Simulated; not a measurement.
Run report: C3H11AlFN, molecular dynamics (part 2 of 2)

C3H11AlFN, SMILES C[NH2+][Al-]([CH3])([CH3])[F]; UKS r2SCAN-d3bj/def2-SVP. The geometry comes from this level: PBE0-D4/def2-TZVP.

Geometry of the input (Å):
```
C  0.1290  -1.9656  -0.3713
N  -0.1054  -0.7675  -1.1879
Al -0.1231  1.0215  -0.1958
C  1.6995  1.1524  0.5304
C  -1.6654  0.8514  1.0121
F  -0.4040  1.9285  -1.5912
H  1.0917  -1.8683  0.1293
H  0.1244  -2.8817  -0.9654
H  -0.6463  -2.0298  0.3915
H  -0.9955  -0.8333  -1.6735
H  0.6012  -0.6840  -1.9131
H  1.8924  0.4273  1.3290
H  2.4743  1.0149  -0.2323
H  1.8725  2.1417  0.9675
H  -1.8767  1.8050  1.5079
H  -1.5009  0.1208  1.8121
H  -2.5865  0.5664  0.4913
```

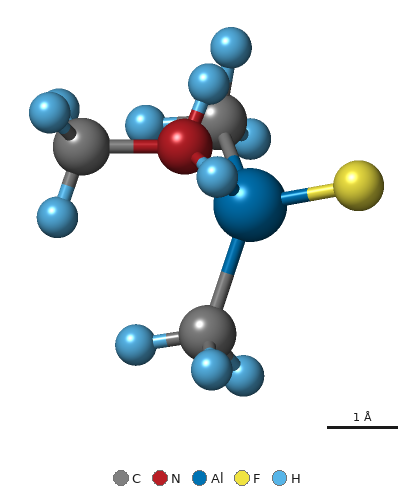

The geometry at step 14 of the log (ball-and-stick view, seen at a tilt).

## Trajectory as extended XYZ, continued
```
17
Properties=species:S:1:pos:R:3:forces:R:3 step=7 time_fs=3.5 energy=-14085.10202 temperature=144.6
C     0.1214   -1.9763   -0.3653   -1.0428  -0.0729   0.4573
N    -0.1088   -0.7728   -1.1897    1.8879   0.6347  -1.3419
Al   -0.1340    1.0121   -0.2028    0.4272   0.0953   0.5095
C     1.7091    1.1794    0.5242    0.6104  -1.5517   0.7720
C    -1.6638    0.8558    1.0166    0.2216  -2.0439   1.2180
F    -0.3971    1.9374   -1.5951   -0.1050   0.0617  -0.2194
H     1.0921   -1.8877    0.1571   -0.3328   0.1334  -0.0218
H     0.1271   -2.9014   -0.9517    0.0487  -0.1379  -0.2203
H    -0.7278   -2.0676    0.3798    0.9275   0.1947  -0.5250
H    -0.9768   -0.7506   -1.7468    0.2572  -0.4499   0.2172
H     0.7015   -0.6387   -1.9035   -1.7226  -0.3491   1.3432
H     1.9307    0.4160    1.3812   -0.3542   0.8547  -1.3100
H     2.5169    1.0187   -0.2532   -0.5212   0.2381   0.6033
H     1.9092    2.1289    1.0400    0.0259   0.3275  -0.2138
H    -1.8386    1.7839    1.5545   -0.3783   0.5824   0.0691
H    -1.5256    0.0869    1.8943    0.0531   1.0768  -1.3778
H    -2.5945    0.5004    0.5280   -0.0025   0.4061   0.0403
17
Properties=species:S:1:pos:R:3:forces:R:3 step=8 time_fs=4.0 energy=-14085.12460 temperature=155.9
C     0.1196   -1.9778   -0.3640   -0.9899  -0.1796   0.2985
N    -0.1079   -0.7732   -1.1908    1.6077   0.6227  -1.1906
Al   -0.1355    1.0107   -0.2036    0.4643   0.1424   0.5301
C     1.7109    1.1820    0.5238    0.5945  -1.3580   0.8358
C    -1.6632    0.8549    1.0180    0.0881  -1.8025   1.2786
F    -0.3962    1.9388   -1.5958   -0.1083   0.0353  -0.2000
H     1.0907   -1.8893    0.1615   -0.3906   0.1378  -0.0475
H     0.1278   -2.9072   -0.9526    0.0556   0.0022  -0.1449
H    -0.7322   -2.0716    0.3739    0.8888   0.2027  -0.4644
H    -0.9741   -0.7421   -1.7570    0.3621  -0.4937   0.3154
H     0.7005   -0.6350   -1.8898   -1.5033  -0.3371   1.1292
H     1.9334    0.4218    1.3780   -0.3497   0.7706  -1.2502
H     2.5191    1.0210   -0.2517   -0.5042   0.2501   0.5815
H     1.9152    2.1317    1.0500   -0.0223   0.1840  -0.3343
H    -1.8365    1.7882    1.5635   -0.3521   0.3558  -0.0944
H    -1.5292    0.0912    1.8947    0.1003   0.9962  -1.3090
H    -2.5969    0.4934    0.5329    0.0590   0.4710   0.0662
17
Properties=species:S:1:pos:R:3:forces:R:3 step=9 time_fs=4.5 energy=-14085.16256 temperature=175.0
C     0.1176   -1.9792   -0.3627   -0.8937  -0.2750   0.0893
N    -0.1068   -0.7735   -1.1921    1.2169   0.5744  -0.9165
Al   -0.1368    1.0094   -0.2044    0.4964   0.1964   0.5499
C     1.7127    1.1843    0.5235    0.5284  -1.1022   0.8681
C    -1.6626    0.8536    1.0196   -0.0450  -1.4762   1.2815
F    -0.3953    1.9401   -1.5965   -0.1110   0.0079  -0.1794
H     1.0883   -1.8907    0.1658   -0.4263   0.1404  -0.0651
H     0.1287   -2.9130   -0.9538    0.0615   0.1434  -0.0668
H    -0.7345   -2.0751    0.3668    0.7922   0.2028  -0.3612
H    -0.9705   -0.7347   -1.7665    0.4327  -0.5305   0.3947
H     0.6960   -0.6321   -1.8733   -1.1447  -0.2998   0.8073
H     1.9353    0.4293    1.3718   -0.3274   0.6305  -1.1208
H     2.5202    1.0238   -0.2488   -0.4512   0.2533   0.5201
H     1.9212    2.1350    1.0592   -0.0742   0.0414  -0.4524
H    -1.8354    1.7933    1.5722   -0.3177   0.1150  -0.2659
H    -1.5325    0.0979    1.8921    0.1547   0.8531  -1.1645
H    -2.5992    0.4876    0.5380    0.1083   0.5251   0.0818
17
Properties=species:S:1:pos:R:3:forces:R:3 step=10 time_fs=5.0 energy=-14085.20045 temperature=193.9
C     0.1154   -1.9808   -0.3614   -0.7579  -0.3484  -0.1613
N    -0.1055   -0.7736   -1.1935    0.7160   0.4856  -0.5114
Al   -0.1382    1.0081   -0.2052    0.5236   0.2559   0.5685
C     1.7147    1.1865    0.5234    0.4105  -0.7968   0.8570
C    -1.6621    0.8520    1.0216   -0.1701  -1.0841   1.2099
F    -0.3944    1.9415   -1.5972   -0.1132  -0.0201  -0.1578
H     1.0849   -1.8917    0.1699   -0.4380   0.1414  -0.0731
H     0.1297   -2.9184   -0.9551    0.0662   0.2741   0.0069
H    -0.7350   -2.0781    0.3589    0.6401   0.1948  -0.2189
H    -0.9658   -0.7286   -1.7750    0.4619  -0.5592   0.4476
H     0.6887   -0.6299   -1.8550   -0.6403  -0.2337   0.3773
H     1.9364    0.4384    1.3629   -0.2869   0.4341  -0.9211
H     2.5202    1.0273   -0.2446   -0.3645   0.2481   0.4216
H     1.9269    2.1383    1.0674   -0.1263  -0.0873  -0.5592
H    -1.8349    1.7988    1.5803   -0.2792  -0.1166  -0.4302
H    -1.5354    0.1065    1.8866    0.2159   0.6460  -0.9416
H    -2.6012    0.4830    0.5433    0.1420   0.5662   0.0858
17
Properties=species:S:1:pos:R:3:forces:R:3 step=11 time_fs=5.5 energy=-14085.22169 temperature=204.4
C     0.1130   -1.9824   -0.3601   -0.5885  -0.3917  -0.4425
N    -0.1041   -0.7737   -1.1950    0.1186   0.3561   0.0173
Al   -0.1395    1.0068   -0.2059    0.5466   0.3192   0.5852
C     1.7168    1.1885    0.5235    0.2423  -0.4530   0.7926
C    -1.6616    0.8501    1.0237   -0.2822  -0.6421   1.0506
F    -0.3935    1.9428   -1.5980   -0.1151  -0.0484  -0.1351
H     1.0804   -1.8924    0.1739   -0.4252   0.1413  -0.0707
H     0.1308   -2.9232   -0.9565    0.0694   0.3850   0.0704
H    -0.7338   -2.0806    0.3505    0.4381   0.1793  -0.0435
H    -0.9600   -0.7238   -1.7825    0.4461  -0.5792   0.4688
H     0.6799   -0.6283   -1.8357   -0.0005  -0.1386  -0.1470
H     1.9369    0.4485    1.3518   -0.2282   0.1825  -0.6528
H     2.5194    1.0314   -0.2394   -0.2486   0.2352   0.2904
H     1.9324    2.1415    1.0741   -0.1753  -0.1922  -0.6474
H    -1.8352    1.8039    1.5874   -0.2397  -0.3208  -0.5750
H    -1.5378    0.1168    1.8789    0.2837   0.3749  -0.6394
H    -2.6028    0.4798    0.5488    0.1582   0.5925   0.0780
17
Properties=species:S:1:pos:R:3:forces:R:3 step=12 time_fs=6.0 energy=-14085.21383 temperature=200.3
C     0.1105   -1.9841   -0.3589   -0.3952  -0.4007  -0.7398
N    -0.1026   -0.7738   -1.1966   -0.5304   0.1940   0.6325
Al   -0.1408    1.0056   -0.2065    0.5661   0.3839   0.5991
C     1.7189    1.1903    0.5237    0.0296  -0.0837   0.6695
C    -1.6611    0.8482    1.0261   -0.3781  -0.1655   0.7998
F    -0.3926    1.9441   -1.5987   -0.1167  -0.0765  -0.1114
H     1.0750   -1.8927    0.1777   -0.3889   0.1405  -0.0578
H     0.1322   -2.9271   -0.9577    0.0710   0.4688   0.1193
H    -0.7317   -2.0827    0.3420    0.1968   0.1572   0.1553
H    -0.9532   -0.7205   -1.7888    0.3850  -0.5902   0.4548
H     0.6710   -0.6270   -1.8167    0.7300  -0.0206  -0.7250
H     1.9368    0.4590    1.3392   -0.1527  -0.1186  -0.3229
H     2.5179    1.0360   -0.2336   -0.1099   0.2157   0.1334
H     1.9374    2.1441    1.0794   -0.2186  -0.2668  -0.7114
H    -1.8360    1.8083    1.5931   -0.2014  -0.4854  -0.6914
H    -1.5395    0.1279    1.8697    0.3571   0.0450  -0.2632
H    -2.6041    0.4780    0.5545    0.1563   0.6028   0.0591
17
Properties=species:S:1:pos:R:3:forces:R:3 step=13 time_fs=6.5 energy=-14085.17481 temperature=180.5
C     0.1080   -1.9859   -0.3578   -0.1933  -0.3746  -1.0344
N    -0.1012   -0.7738   -1.1980   -1.1395   0.0187   1.2590
Al   -0.1420    1.0044   -0.2071    0.5826   0.4478   0.6094
C     1.7210    1.1922    0.5241   -0.2163   0.2929   0.4905
C    -1.6607    0.8462    1.0286   -0.4552   0.3248   0.4672
F    -0.3918    1.9454   -1.5995   -0.1181  -0.1040  -0.0868
H     1.0686   -1.8927    0.1813   -0.3314   0.1392  -0.0352
H     0.1337   -2.9298   -0.9586    0.0711   0.5204   0.1505
H    -0.7290   -2.0845    0.3338   -0.0667   0.1305   0.3633
H    -0.9454   -0.7185   -1.7941    0.2816  -0.5926   0.4047
H     0.6640   -0.6258   -1.7995    1.4568   0.1037  -1.2804
H     1.9363    0.4693    1.3258   -0.0642  -0.4556   0.0522
H     2.5162    1.0411   -0.2274    0.0421   0.1913  -0.0397
H     1.9419    2.1462    1.0829   -0.2541  -0.3070  -0.7472
H    -1.8373    1.8115    1.5971   -0.1660  -0.6029  -0.7736
H    -1.5404    0.1391    1.8598    0.4337  -0.3293   0.1700
H    -2.6050    0.4777    0.5604    0.1369   0.5966   0.0304
17
Properties=species:S:1:pos:R:3:forces:R:3 step=14 time_fs=7.0 energy=-14085.11670 temperature=151.3
C     0.1054   -1.9877   -0.3570   -0.0035  -0.3157  -1.3027
N    -0.1000   -0.7738   -1.1992   -1.5757  -0.1388   1.7893
Al   -0.1431    1.0032   -0.2076    0.5966   0.5086   0.6149
C     1.7230    1.1941    0.5246   -0.4772   0.6488   0.2697
C    -1.6604    0.8443    1.0312   -0.5103   0.7971   0.0816
F    -0.3909    1.9468   -1.6003   -0.1192  -0.1304  -0.0615
H     1.0614   -1.8924    0.1849   -0.2565   0.1377  -0.0042
H     0.1353   -2.9313   -0.9591    0.0697   0.5368   0.1621
H    -0.7265   -2.0859    0.3265   -0.3286   0.1017   0.5613
H    -0.9370   -0.7180   -1.7984    0.1422  -0.5872   0.3200
H     0.6604   -0.6243   -1.7854    2.0406   0.2072  -1.7081
H     1.9356    0.4785    1.3125    0.0304  -0.8036   0.4435
H     2.5145    1.0467   -0.2213    0.1955   0.1639  -0.2161
H     1.9458    2.1475    1.0847   -0.2802  -0.3112  -0.7522
H    -1.8390    1.8132    1.5993   -0.1345  -0.6694  -0.8184
H    -1.5403    0.1496    1.8503    0.5091  -0.7193   0.6266
H    -2.6055    0.4787    0.5663    0.1016   0.5737  -0.0060
17
Properties=species:S:1:pos:R:3:forces:R:3 step=15 time_fs=7.5 energy=-14085.06246 temperature=124.0
C     0.1028   -1.9896   -0.3564    0.1500  -0.2284  -1.5180
N    -0.0991   -0.7738   -1.2001   -1.7040  -0.2444   2.1164
Al   -0.1442    1.0021   -0.2081    0.6085   0.5644   0.6148
C     1.7250    1.1962    0.5251   -0.7291   0.9455   0.0333
C    -1.6602    0.8425    1.0339   -0.5385   1.2061  -0.3084
F    -0.3901    1.9480   -1.6011   -0.1202  -0.1554  -0.0357
H     1.0536   -1.8917    0.1884   -0.1692   0.1358   0.0328
H     0.1371   -2.9315   -0.9592    0.0674   0.5168   0.1533
H    -0.7248   -2.0871    0.3206   -0.5603   0.0741   0.7270
H    -0.9282   -0.7188   -1.8019   -0.0223  -0.5753   0.2061
H     0.6617   -0.6223   -1.7753    2.3363   0.2603  -1.9071
H     1.9351    0.4857    1.3003    0.1207  -1.1257   0.8089
H     2.5134    1.0527   -0.2157    0.3358   0.1356  -0.3810
H     1.9491    2.1480    1.0846   -0.2959  -0.2793  -0.7254
H    -1.8410    1.8134    1.5995   -0.1078  -0.6830  -0.8239
H    -1.5389    0.1583    1.8424    0.5759  -1.0817   1.0543
H    -2.6059    0.4812    0.5722    0.0529   0.5348  -0.0476
17
Properties=species:S:1:pos:R:3:forces:R:3 step=16 time_fs=8.0 energy=-14085.03503 temperature=110.3
C     0.1002   -1.9916   -0.3561    0.2437  -0.1180  -1.6541
N    -0.0985   -0.7738   -1.2006   -1.4541  -0.2754   2.1809
Al   -0.1452    1.0010   -0.2085    0.6188   0.6137   0.6082
C     1.7268    1.1984    0.5257   -0.9446   1.1373  -0.1842
C    -1.6601    0.8410    1.0364   -0.5335   1.4969  -0.6414
F    -0.3893    1.9493   -1.6019   -0.1210  -0.1788  -0.0096
H     1.0454   -1.8907    0.1920   -0.0759   0.1333   0.0728
H     0.1391   -2.9305   -0.9590    0.0643   0.4608   0.1244
H    -0.7245   -2.0881    0.3164   -0.7328   0.0510   0.8379
H    -0.9195   -0.7210   -1.8049   -0.1968  -0.5585   0.0727
H     0.6686   -0.6197   -1.7698    2.2581   0.2436  -1.8280
H     1.9348    0.4903    1.2900    0.1943  -1.3766   1.0985
H     2.5130    1.0590   -0.2110    0.4482   0.1084  -0.5186
H     1.9516    2.1479    1.0828   -0.3006  -0.2125  -0.6670
H    -1.8432    1.8119    1.5977   -0.0867  -0.6432  -0.7896
H    -1.5361    0.1645    1.8369    0.6243  -1.3628   1.3889
H    -2.6060    0.4849    0.5780   -0.0057   0.4809  -0.0917
17
Properties=species:S:1:pos:R:3:forces:R:3 step=17 time_fs=8.5 energy=-14085.04550 temperature=115.5
C     0.0977   -1.9936   -0.3561    0.2611   0.0109  -1.6907
N    -0.0982   -0.7740   -1.2008   -0.8659  -0.2319   1.9985
Al   -0.1462    0.9999   -0.2089    0.6275   0.6560   0.5946
C     1.7284    1.2009    0.5262   -1.0978   1.1816  -0.3494
C    -1.6601    0.8398    1.0389   -0.4892   1.6179  -0.8589
F    -0.3885    1.9506   -1.6028   -0.1215  -0.2004   0.0167
H     1.0370   -1.8894    0.1958    0.0162   0.1294   0.1120
H     0.1413   -2.9284   -0.9585    0.0609   0.3714   0.0765
H    -0.7259   -2.0889    0.3142   -0.8226   0.0350   0.8764
H    -0.9112   -0.7246   -1.8078   -0.3615  -0.5382  -0.0661
H     0.6808   -0.6165   -1.7687    1.8265   0.1592  -1.5008
H     1.9350    0.4915    1.2823    0.2394  -1.5124   1.2665
H     2.5138    1.0655   -0.2076    0.5189   0.0840  -0.6148
H     1.9534    2.1473    1.0794   -0.2942  -0.1137  -0.5786
H    -1.8457    1.8089    1.5941   -0.0716  -0.5506  -0.7160
H    -1.5319    0.1674    1.8348    0.6437  -1.5121   1.5699
H    -2.6063    0.4898    0.5835   -0.0700   0.4138  -0.1356
17
Properties=species:S:1:pos:R:3:forces:R:3 step=18 time_fs=9.0 energy=-14085.08866 temperature=137.2
C     0.0952   -1.9956   -0.3565    0.1984   0.1539  -1.6186
N    -0.0980   -0.7741   -1.2006   -0.0764  -0.1351   1.6444
Al   -0.1472    0.9990   -0.2092    0.6351   0.6911   0.5737
C     1.7298    1.2036    0.5266   -1.1713   1.0532  -0.4413
C    -1.6602    0.8389    1.0412   -0.4020   1.5380  -0.9254
F    -0.3877    1.9518   -1.6036   -0.1218  -0.2203   0.0430
H     1.0287   -1.8878    0.1999    0.0993   0.1235   0.1463
H     0.1436   -2.9254   -0.9578    0.0576   0.2534   0.0125
H    -0.7293   -2.0897    0.3141   -0.8183   0.0275   0.8343
H    -0.9038   -0.7295   -1.8108   -0.4941  -0.5157  -0.1924
H     0.6975   -0.6129   -1.7712    1.1555   0.0290  -1.0181
H     1.9358    0.4892    1.2777    0.2489  -1.5037   1.2852
H     2.5157    1.0723   -0.2056    0.5382   0.0635  -0.6594
H     1.9545    2.1464    1.0747   -0.2775   0.0121  -0.4638
H    -1.8484    1.8046    1.5888   -0.0628  -0.4076  -0.6050
H    -1.5261    0.1666    1.8364    0.6256  -1.4988   1.5609
H    -2.6066    0.4956    0.5888   -0.1346   0.3360  -0.1763
17
Properties=species:S:1:pos:R:3:forces:R:3 step=19 time_fs=9.5 energy=-14085.14748 temperature=166.9
C     0.0928   -1.9975   -0.3572    0.0664   0.3065  -1.4419
N    -0.0978   -0.7743   -1.2001    0.7444  -0.0157   1.2093
Al   -0.1480    0.9981   -0.2095    0.6415   0.7198   0.5462
C     1.7310    1.2065    0.5270   -1.1595   0.7553  -0.4589
C    -1.6604    0.8383    1.0432   -0.2746   1.2602  -0.8424
F    -0.3869    1.9530   -1.6044   -0.1220  -0.2385   0.0693
H     1.0206   -1.8859    0.2043    0.1662   0.1143   0.1714
H     0.1460   -2.9217   -0.9570    0.0544   0.1142  -0.0632
H    -0.7346   -2.0905    0.3160   -0.7231   0.0278   0.7152
H    -0.8976   -0.7356   -1.8142   -0.5739  -0.4916  -0.2877
H     0.7169   -0.6092   -1.7761    0.3943  -0.1176  -0.4888
H     1.9371    0.4832    1.2762    0.2226  -1.3466   1.1554
H     2.5190    1.0792   -0.2053    0.5024   0.0471  -0.6484
H     1.9550    2.1456    1.0688   -0.2518   0.1572  -0.3284
H    -1.8512    1.7993    1.5820   -0.0602  -0.2190  -0.4604
H    -1.5188    0.1623    1.8418    0.5667  -1.3241   1.3644
H    -2.6073    0.5023    0.5936   -0.1939   0.2508  -0.2111
17
Properties=species:S:1:pos:R:3:forces:R:3 step=20 time_fs=10.0 energy=-14085.20153 temperature=194.2
C     0.0904   -1.9994   -0.3582   -0.1116   0.4632  -1.1782
N    -0.0974   -0.7745   -1.1994    1.4560   0.0992   0.7625
Al   -0.1489    0.9972   -0.2097    0.6464   0.7429   0.5131
C     1.7320    1.2096    0.5272   -1.0703   0.3218  -0.4204
C    -1.6607    0.8380    1.0452   -0.1174   0.8226  -0.6463
F    -0.3862    1.9542   -1.6052   -0.1219  -0.2554   0.0957
H     1.0129   -1.8837    0.2092    0.2110   0.1008   0.1837
H     0.1486   -2.9178   -0.9565    0.0513  -0.0360  -0.1444
H    -0.7416   -2.0911    0.3196   -0.5541   0.0342   0.5334
H    -0.8928   -0.7429   -1.8184   -0.5862  -0.4655  -0.3361
H     0.7373   -0.6059   -1.7822   -0.3315  -0.2557   0.0021
H     1.9390    0.4740    1.2774    0.1676  -1.0635   0.9058
H     2.5234    1.0863   -0.2064    0.4145   0.0345  -0.5847
H     1.9548    2.1451    1.0621   -0.2199   0.3104  -0.1805
H    -1.8541    1.7935    1.5741   -0.0630   0.0056  -0.2890
H    -1.5102    0.1548    1.8504    0.4705  -1.0207   1.0207
H    -2.6085    0.5096    0.5979   -0.2416   0.1616  -0.2374
```

## Results in brief

| quantity | value |
| --- | --- |
| outcome | finished |
| mean temperature over the second half | 162 K |
| trajectory | 20 steps, 10 fs |
| ensemble | nve |
| temperature in the input | 300 K |
| time step | 0.5 fs |
| potential energy (last step) | −14085.2015 eV |
| mean-field energy (last step) | −14085.0949 eV |
| dispersion energy (last step) | −0.1066 eV |
| SCF solution under orbital rotations (last step) | stable |
| largest force (length of the vector) (last step) | 1.647 eV/Å |
| dipole moment (last step) | 5.92 D |
| wall time | 1.9 min (CPU time 7.3 min) |
| peak memory | 0.66 GiB |

## Remarks

The program warns: the dispersion correction has no parameters fitted for this combination and takes those fitted for r2SCAN with other terms. So short a trajectory is not equilibrated.

Hardware used: 4 threads of Arm Neoverse V2. The host was shared with other jobs. The program was a development build.
